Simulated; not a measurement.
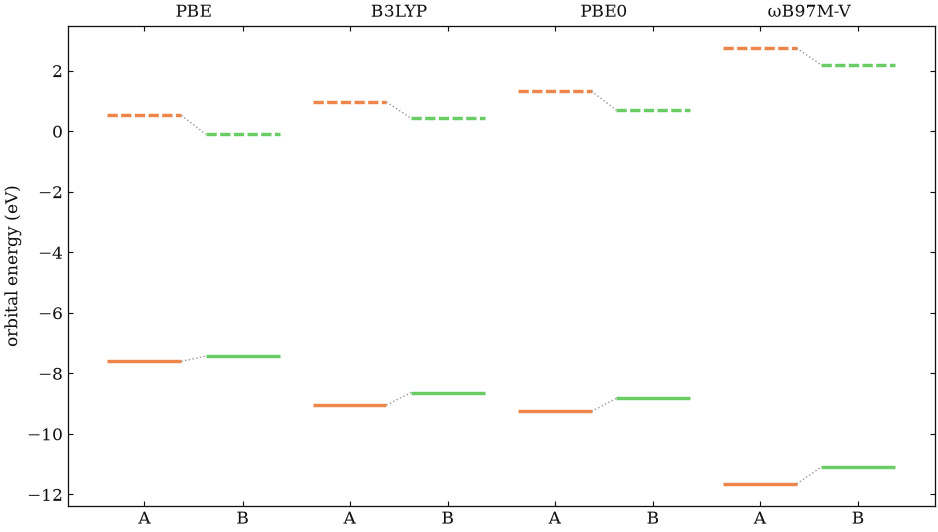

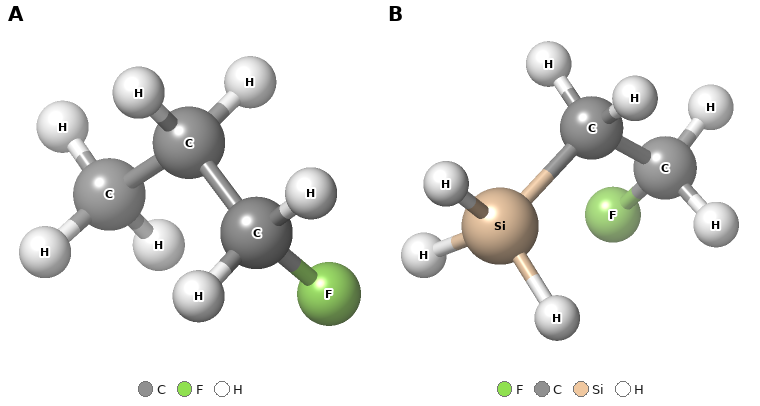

One change: A, C₃H₇F (SMILES CCCF), becomes B, C₂H₇FSi (SMILES FCC[SiH3]). CH₃ on C is replaced by SiH₃. HOMO (solid) and LUMO (dashed) computed in def2-TZVPP at PBE0-D4/def2-TZVP geometries, both minima by their frequencies, gas phase. Empty levels above zero depend strongly on the basis.

### What does the change do to HOMO and LUMO?

PBE: the HOMO rises by 0.17 eV, the LUMO falls by 0.63 eV, and the separation goes from 8.13 to 7.33 eV. B3LYP: the HOMO rises by 0.41 eV, the LUMO falls by 0.54 eV, and the separation goes from 10.01 to 9.06 eV. PBE0: the HOMO rises by 0.43 eV, the LUMO falls by 0.63 eV, and the separation goes from 10.58 to 9.52 eV. ωB97M-V: the HOMO rises by 0.55 eV, the LUMO falls by 0.56 eV, and the separation goes from 14.40 to 13.28 eV.

### Do the functionals agree on the effect?

They agree on the direction for both levels; the HOMO shift lies between 0.17 and 0.55 eV and the LUMO shift between −0.63 and −0.54 eV, while the separations themselves differ by up to 6.3 eV between functionals.

Note: one conformer of each flexible molecule.
